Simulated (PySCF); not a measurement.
**Spin–spin coupling calculation, with input and output: C5H6O2S2**

The run: spin–spin coupling calculation of C5H6O2S2. Method and program: KT3/SBKJC-VDZ indirect spin-spin coupling, non-relativistic, gas phase (PySCF 2.14.0).

The run did not end well. The geometry comes from this level: GFN2-xTB.

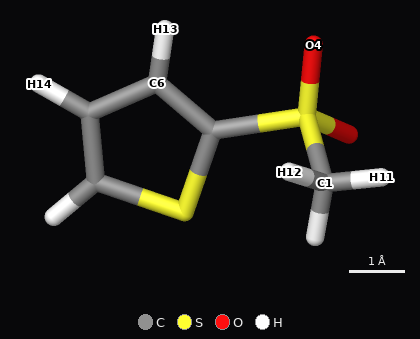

Fig. 1: The input geometry (stick view, seen at a tilt; atoms are numbered from 1 in the order of the input).

**Input**
```
{"job": {"kind": "j", "xc": "KT3", "basis": "SBKJC-VDZ", "scf": {"max_cycle": 1}}, "charge": 0, "multiplicity": 1}
C     -2.245359     0.811600     0.542984
S     -1.536546    -0.607111    -0.335642
O     -2.009516    -0.593428    -1.690248
O     -1.737080    -1.791145     0.449792
C      0.203568    -0.251447    -0.336494
C      1.193815    -0.963056     0.264855
C      2.466744    -0.389065     0.055905
C      2.408071     0.741728    -0.696431
S      0.801667     1.125489    -1.174874
H     -2.019079     1.707215    -0.021034
H     -3.315997     0.660452     0.600549
H     -1.811000     0.841929     1.533773
H      1.000823    -1.858559     0.825634
H      3.378865    -0.800710     0.447541
H      3.216610     1.374098    -1.005188
```

The first line tells a small driver script what to run in PySCF; the rest is the geometry in Å.

Hardware: 1 CPU thread, shared host.

Run as:
```bash
OMP_NUM_THREADS=1 python <driver script> task.json out
```

**The program's output**
```
final grid: 134184 points
cycle   1  E = -83.0407135714  dE = -2.214e+00  |g| = 2.251e+00  |ddm| = 1.094e+01
SCF not converged, last energy = -83.0407135714
```

**What the run reported**

| quantity | value |
| --- | --- |
| outcome | not converged |
| total energy | −83.040714 hartree |
| HOMO | −0.56 eV |
| LUMO | 1.50 eV |
| dipole moment | 2.07 D |
| wall time | 2.8 s |
| peak memory | 0.49 GiB |

**Diagnosis**

Some settings of this run were drawn to be unusual or wrong. The run did not converge. At least one of its steps failed, so the values that rest on that step are not results.

Hardware: one thread of Arm Neoverse V1. The machine was shared with other jobs.
